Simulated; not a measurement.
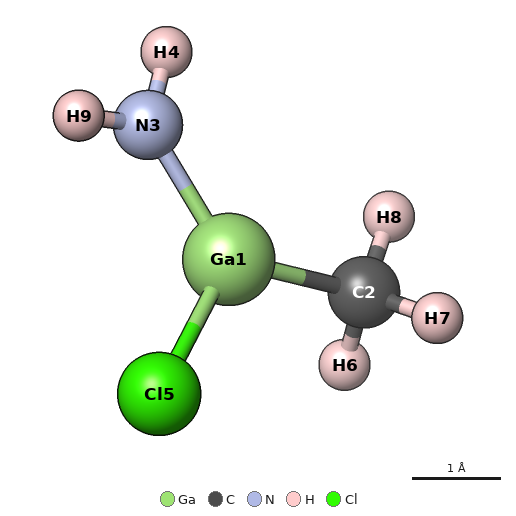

The computed structure is the end point of a PBE0-D4/def2-TZVP optimisation.

Estimate the angles C2–Ga1–N3, C2–Ga1–Cl5, N3–Ga1–Cl5, Ga1–C2–H6, Ga1–C2–H8, Ga1–N3–H4, Ga1–N3–H9.

```
     angle  degrees
 C2–Ga1–N3    128.0
C2–Ga1–Cl5    119.7
N3–Ga1–Cl5    112.2
 Ga1–C2–H6    109.7
 Ga1–C2–H8    111.5
 Ga1–N3–H4    124.6
 Ga1–N3–H9    122.7
```

The PBE0-D4/def2-TZVP run behind this (9 atoms in its input) took 32 s of wall time on 4 threads of AMD EPYC 7B13. The host was shared, and the program was a development build.
